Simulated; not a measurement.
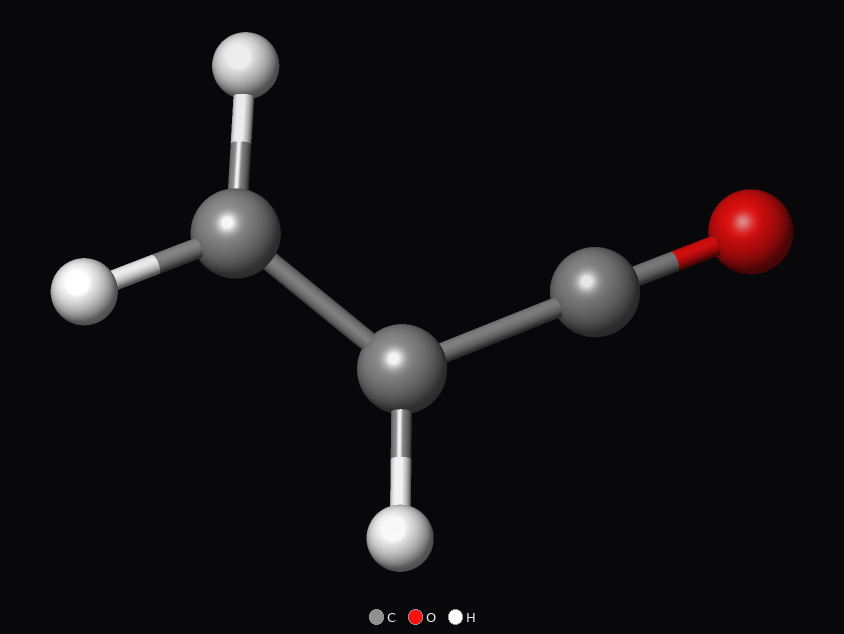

The species has charge +1 and is a spin singlet. The geometry was computed by an optimisation with PBE0-D4/def2-TZVP. No frequency run is at hand to confirm it as a minimum. Properties computed with RKS PBE0-D4/def2-TZVPP.

Q: Estimate the HOMO energy (Kohn–Sham orbital).

A: −15.77 eV.

Q: Give the dispersion correction at this level.

A: −6.5 kJ/mol.

Q: Estimate the LUMO energy (Kohn–Sham orbital).

A: −9.09 eV.

Cost: the PBE0-D4/def2-TZVPP run behind this (7 atoms in its input) took 0.9 s of wall time on 2 threads of Intel Xeon 6975P-C. The host was shared, and the program was a development build.
